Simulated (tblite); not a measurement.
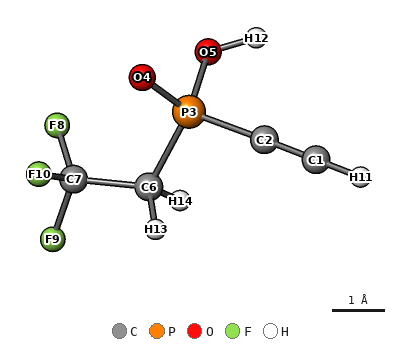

Starting structure of C₄H₄F₃O₂P. The picture is a ball-and-stick view, seen at a tilt.

Computed with tblite, GFN2-xTB geometry optimisation, gas phase.

```xyz
14

C     3.1372   -0.7369    0.6062
C     2.0584   -0.1626    0.5513
P     0.4945    0.6474    0.5001
O     0.2213    1.2962    1.8131
O     0.5055    1.8888   -0.6510
C    -0.7726   -0.5981    0.0703
C    -2.1508   -0.2449    0.5061
F    -2.6198    0.9208   -0.0309
F    -2.9839   -1.2653    0.0318
F    -2.2072   -0.2110    1.8982
H     4.0609   -1.2321    0.6446
H     1.3839    2.0416   -1.0385
H    -0.4610   -1.5181    0.6504
H    -0.6669   -0.8262   -1.0137
```

### Predict the outcome.

The energy falls by 20.9 kcal/mol in 103 geometry steps. H12 moves most after the best rigid fit: 1.26 Å. By element the largest moves are H 1.26 Å, F 0.53 Å, O 0.44 Å, C 0.24 Å, P 0.10 Å. Some distances before and after: P3–O5 1.693 → 1.597 Å, C7–F10 1.394 → 1.331 Å, C7–F9 1.400 → 1.345 Å, C6–H13 1.131 → 1.089 Å. Bond angles that change, for instance: P3–C6–C7 114.3° → 106.4°, C2–P3–O5 110.6° → 102.9°, O4–P3–O5 106.3° → 113.9°. Among other motions, groups turn about P3–O5 by about 125°.

History of the run:

```csv
step,"E − E(0), kcal/mol"
0,0.00
1,-3.77
2,-9.18
3,-11.33
4,-13.13
5,-13.84
6,-14.18
7,-14.47
8,-14.66
9,-14.86
10,-15.01
15,-15.66
20,-16.09
25,-16.79
30,-18.54
34,-19.22
39,-19.73
44,-20.02
49,-20.39
54,-20.57
59,-20.64
64,-20.71
69,-20.75
74,-20.79
79,-20.82
83,-20.85
88,-20.86
93,-20.87
98,-20.89
103,-20.89
```

Final geometry:

```xyz
14

C     3.1740   -0.7968    0.5385
C     2.1068   -0.2501    0.5058
P     0.5623    0.6188    0.5608
O     0.2886    1.4025    1.7601
O     0.5907    1.4812   -0.7827
C    -0.6341   -0.7476    0.1918
C    -2.0085   -0.1789    0.4062
F    -2.1127    1.0546   -0.1186
F    -2.9736   -0.9128   -0.1762
F    -2.3332   -0.0825    1.6934
H     4.1056   -1.2856    0.5454
H     0.2408    2.3594   -0.6125
H    -0.4785   -1.5872    0.8679
H    -0.5288   -1.0753   -0.8419
```

The end point in the same view:

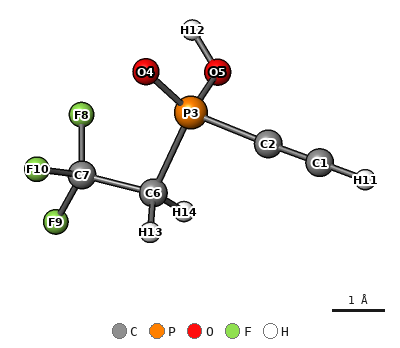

Cost: the GFN2-xTB geometry optimisation behind this (14 atoms in its input) took 0.75 s of wall time on one thread of Arm Neoverse V1, with a peak memory of 0.18 GiB. The host was shared with other jobs, which can slow a run.
